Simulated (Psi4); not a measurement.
# S2F2 (Difluorodisulfane) at B3LYP/aug-cc-pVDZ (Cholesky decomposition, cholesky tolerance 0.001, sweep point 6)

What is the vertical ionisation energy of S2F2 (Difluorodisulfane) at B3LYP/aug-cc-pVDZ (Cholesky decomposition, cholesky tolerance 0.001, sweep point 6)? 

Program for the calculation: Psi4 1.11.

2 further runs of the same task are left out: 2 set aside as unsound or not needed.

### 1 Starting point

S2F2: 4 atoms, total charge 0, spin state singlet. As SMILES, `FSSF`. Geometry: relaxed at PBE0-D4/def2-TZVP.

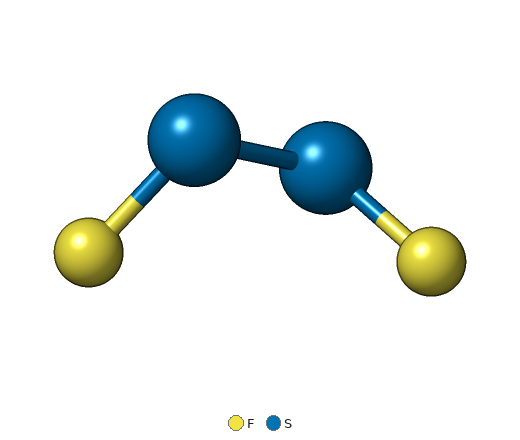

The structure, seen from a chosen angle (fluorine yellow, sulfur blue).

### 2 The energy at B3LYP/aug-cc-pVDZ (Cholesky decomposition, cholesky tolerance 0.001, sweep point 6)

The input, calc.inp:

```
memory 1600 MB

molecule {
  0 1
  F     -1.783750    -0.199930    -0.621590
  S     -0.467670     0.764150    -0.632370
  S      1.044990    -0.276390    -0.184720
  F      1.206410    -0.287820     1.438680
  symmetry c1
}

set basis aug-cc-pVDZ
set puream true
set scf_type cd
set dft_radial_points 99
set dft_spherical_points 590
set cholesky_tolerance 0.001

energy('b3lyp')
print_variables()
```

Launch:

```bash
psi4 -i calc.inp -o calc.out -n 1
```

calc.out:

```text
[...]
  Running in c1 symmetry.
[...]
  Nuclear repulsion =  230.128319113788450
[...]
  Multiplicity = 1
[...]
  Nalpha       = 25
  Nbeta        = 25
[...]
    Number of basis functions: 100
[...]
   @RKS iter   1:  -996.02313092048917    4.64993e-02   4.59707e-03 DIIS/ADIIS
[...]
   @RKS iter   9:  -996.09453847171483   -7.90283e-09   2.78550e-07 DIIS
[...]
    Orbital Energies [Eh]
    ---------------------
    Doubly Occupied:
       1A    -89.008108     2A    -89.007559     3A    -24.739455
       4A    -24.739379     5A     -8.061609     6A     -8.061157
       7A     -6.028231     8A     -6.027731     9A     -6.021767
      10A     -6.021022    11A     -6.014765    12A     -6.014313
      13A     -1.238520    14A     -1.234187    15A     -0.871804
      16A     -0.686323    17A     -0.563003    18A     -0.506429
      19A     -0.500211    20A     -0.472977    21A     -0.472951
      22A     -0.448596    23A     -0.368894    24A     -0.312726
      25A     -0.305324
[...]
  @RKS Final Energy:  -996.09453847171483
   => Energetics <=
    Nuclear Repulsion Energy =            230.1283191137884501
    One-Electron Energy =               -1835.4309919399408955
    Two-Electron Energy =                 667.5187034072278038
    DFT Exchange-Correlation Energy =     -58.3105690527900791
    Empirical Dispersion Energy =           0.0000000000000000
    VV10 Nonlocal Energy =                  0.0000000000000000
    Total Energy =                       -996.0945384717148272
[...]
 Multipole Moments:
 ------------------------------------------------------------------------------------
     Multipole            Electronic (a.u.)      Nuclear  (a.u.)        Total (a.u.)
 ------------------------------------------------------------------------------------
 L = 1.  Multiply by 2.5417464519 to convert [e a0] to [Debye]
 Dipole X            :         -0.3994841            0.6946095            0.2951254
 Dipole Y            :         -0.3367021            0.5868381            0.2501360
 Dipole Z            :          0.5658866           -0.9830746           -0.4171880
 Magnitude           :                                                    0.5689577
[...]
```

Wall time 19 s (1 thread of Intel Xeon at 2.70GHz, shared host); peak memory 0.92 GiB.

### 3 The doublet cation at the same level

The input, f2s2.in:

```
memory 1.6 GB

molecule {
  1 2
  F     -1.783750    -0.199930    -0.621590
  S     -0.467670     0.764150    -0.632370
  S      1.044990    -0.276390    -0.184720
  F      1.206410    -0.287820     1.438680
  units angstrom
  symmetry c1
}

set {
  basis                aug-cc-pVDZ
  reference            uks
  puream               true
  scf_type             cd
  dft_radial_points    99
  dft_spherical_points 590
  cholesky_tolerance   0.001
  maxiter              100
}

e, wfn = energy('b3lyp', return_wfn=True)
```

Launch:

```bash
psi4 f2s2.in f2s2.out -n 1
```

f2s2.out:

```text
[...]
  Running in c1 symmetry.
[...]
  Nuclear repulsion =  230.128319113788450
[...]
  Multiplicity = 2
[...]
  Nalpha       = 25
  Nbeta        = 24
[...]
    Number of basis functions: 100
[...]
   @UKS iter   1:  -995.62104329880549    4.48587e-01   4.31758e-03 ADIIS/DIIS
[...]
   @UKS iter  10:  -995.69346297995071   -7.05320e-08   8.22707e-07 DIIS
[...]
   @S^2 Observed:                7.627470612E-01
[...]
    Orbital Energies [Eh]
    ---------------------
    Alpha Occupied:
       1A    -89.307947     2A    -89.307368     3A    -25.011707
       4A    -25.011628     5A     -8.358327     6A     -8.357851
       7A     -6.323463     8A     -6.322858     9A     -6.317763
      10A     -6.317265    11A     -6.315572    12A     -6.315021
      13A     -1.502160    14A     -1.497068    15A     -1.160403
      16A     -0.959711    17A     -0.829087    18A     -0.771966
      19A     -0.762187    20A     -0.736621    21A     -0.731554
      22A     -0.707310    23A     -0.633315    24A     -0.593719
      25A     -0.585999
    Alpha Virtual:
[...]
  @UKS Final Energy:  -995.69346297995071
   => Energetics <=
    Nuclear Repulsion Energy =            230.1283191137884501
    One-Electron Energy =               -1821.6230301170353414
    Two-Electron Energy =                 653.8053159160768928
    DFT Exchange-Correlation Energy =     -58.0040678927806965
    Empirical Dispersion Energy =           0.0000000000000000
    VV10 Nonlocal Energy =                  0.0000000000000000
    Total Energy =                       -995.6934629799507093
[...]
 Multipole Moments:
 ------------------------------------------------------------------------------------
     Multipole            Electronic (a.u.)      Nuclear  (a.u.)        Total (a.u.)
 ------------------------------------------------------------------------------------
 L = 1.  Multiply by 2.5417464519 to convert [e a0] to [Debye]
 Dipole X            :         -0.2705446            0.6946095            0.4240648
 Dipole Y            :         -0.2281891            0.5868381            0.3586490
 Dipole Z            :          0.3837524           -0.9830746           -0.5993222
 Magnitude           :                                                    0.8170968
[...]
```

Wall time 24 s (1 thread of Intel Xeon at 2.70GHz, shared host); peak memory 0.92 GiB.

### 4 Summary of results

Level: B3LYP/aug-cc-pVDZ (Cholesky decomposition, cholesky tolerance 0.001, sweep point 6).

```
                                          quantity          value
                        singlet S2F2: total energy  -996.09454 Eh
                       singlet S2F2: dipole moment         1.45 D
                         singlet S2F2: HOMO energy       -8.31 eV
                         singlet S2F2: LUMO energy       -1.99 eV
                       singlet S2F2: HOMO–LUMO gap        6.32 eV
                      doublet cation: total energy  -995.69346 Eh
doublet cation: HOMO energy (highest over α and β)      -15.37 eV
 doublet cation: LUMO energy (lowest over α and β)      -13.55 eV
                              doublet cation: ⟨S²⟩          0.763
vertical ionisation energy (to the doublet cation)      10.914 eV
```

In words: Removing an electron at fixed nuclei costs 10.91 eV (252 kcal/mol). −ε(HOMO) before ionisation, 8.31 eV, is 2.61 eV below this ionisation energy.
